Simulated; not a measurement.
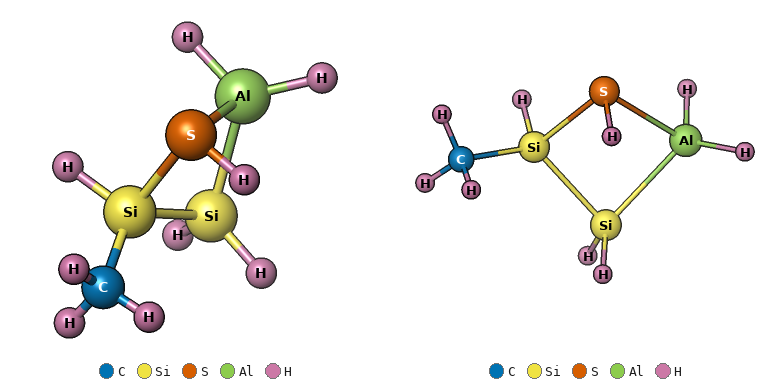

The same structure drawn twice, from different directions.

The computed structure is the end point of a PBE0-D4/def2-TZVP optimisation.

Give the formula.

Answer. CH₉AlSSi₂, 14 atoms: 1 carbon, 9 hydrogen, 1 aluminium, 1 sulfur and 2 silicon.

Count the bonded pairs by element.

Answer. 3 C–H, 3 Si–H, 2 Al–H, 1 C–Si, 1 Al–S, 1 S–Si, 1 Al–Si, 1 S–H, 1 Si–Si. Sticks follow a distance rule.

Give the symmetry (Schoenflies symbol).

Answer. C1.

The parts below concern this one geometry. Atoms keep their numbers from picture to picture.

**Shape**

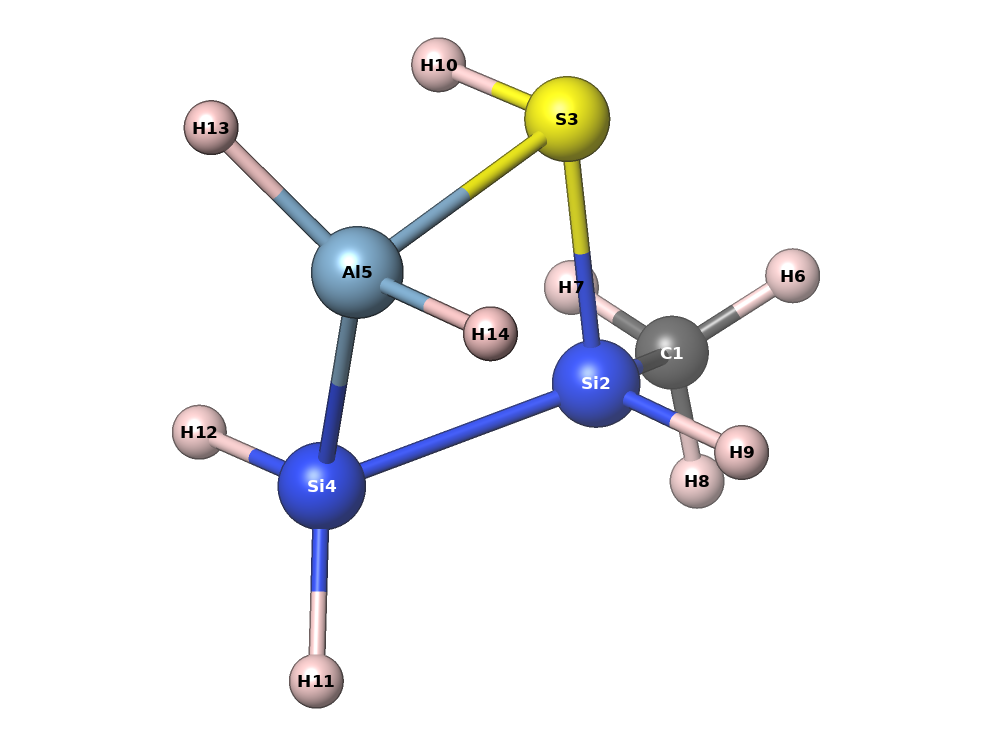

C1 lies behind Si2. The molecule seen a little off the Si2–C1 bond, Si2 in front. Distant atoms are faded towards the background colour.

What is the torsion angle S3–Si2–C1–H6? The sign is positive where the front bond must turn clockwise to cover the back bond.

Answer. 56°, synclinal (gauche). The bonds about Si2–C1 are staggered.

**Electronic properties**

Method: RKS PBE-D4/def2-TZVPP.

Give the HOMO energy (Kohn–Sham orbital) at this level.

Answer. −5.80 eV.

Give the dispersion correction at this level.

Answer. −41.3 kJ/mol.

Estimate the HOMO–LUMO gap.

Answer. 4.32 eV.

What is the dipole moment?

Answer. 3.47 D.

**Vibrations**

Harmonic vibrations computed with RKS PBE0-D4/def2-TZVP at a stationary point of the same level.

List the wavenumbers.

Answer. 36 modes: 53, 139, 157, 160, 173, 248, 293, 351, 370, 403, 426, 453, 541, 568, 581, 597, 624, 687, 732, 736, 784, 818, 888, 916, 1271, 1441, 1445, 1891, 1900, 2172, 2202, 2213, 2692, 3049, 3134, 3147 cm⁻¹.

**Charges**

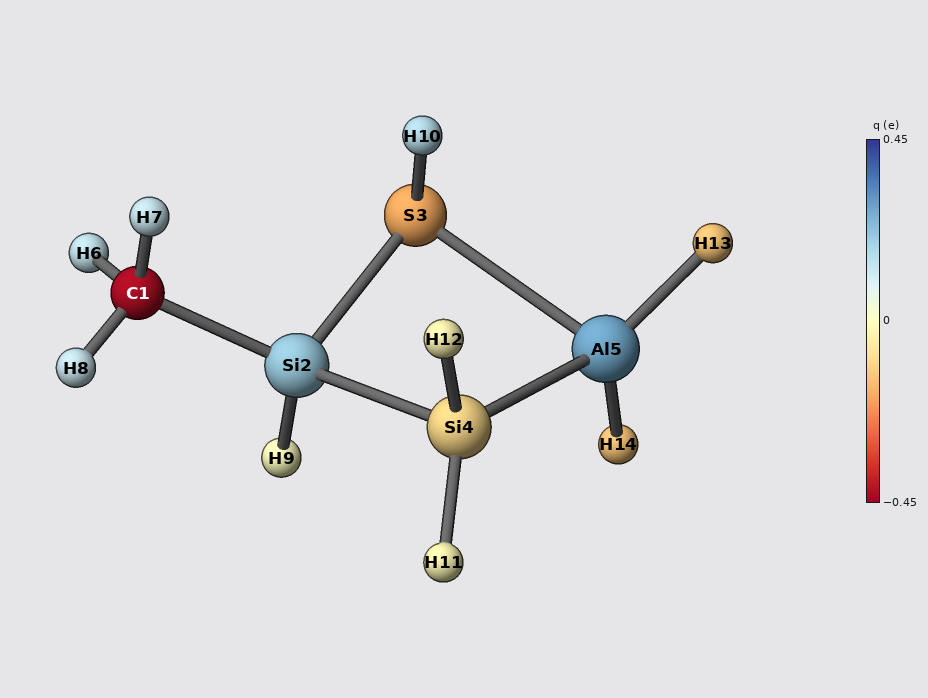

Atoms are coloured by their Mulliken charges. Properties computed with RKS ωB97M-V/def2-TZVPP.

Which atom carries the highest charge (most positive or least negative)?

Answer. Al5 (0.26 e).

And the lowest?

Answer. C1 (−0.42 e).

Give the Mulliken charges atom by atom.

```json
{"atom": "C1", "value (e)": "−0.42"}
{"atom": "Si2", "value (e)": "0.20"}
{"atom": "S3", "value (e)": "−0.17"}
{"atom": "Si4", "value (e)": "−0.10"}
{"atom": "Al5", "value (e)": "0.26"}
{"atom": "H6", "value (e)": "0.13"}
{"atom": "H7", "value (e)": "0.12"}
{"atom": "H8", "value (e)": "0.12"}
{"atom": "H9", "value (e)": "0.00"}
{"atom": "H10", "value (e)": "0.15"}
{"atom": "H11", "value (e)": "−0.02"}
{"atom": "H12", "value (e)": "−0.02"}
{"atom": "H13", "value (e)": "−0.13"}
{"atom": "H14", "value (e)": "−0.13"}
```

Mulliken values depend strongly on the basis set and can even reverse the polarity of a bond.

Wall-clock times with 14 atoms in the input: PBE-D4/def2-TZVPP single point, 3.6 s; wB97M-V/def2-TZVPP single point, 25 s; PBE0-D4/def2-TZVP relaxation, 36 s; PBE0-D4/def2-TZVP vibrational analysis, 4.5 min. They ran on 4 threads of Arm Neoverse V2. Launch command: `dft run in.yaml --threads 4 --pin off --events-out ev --progress --plain --max-ram 10444MiB`. This isn't a like-for-like benchmark. The hosts were shared, so the times are rough. The program was a development build.
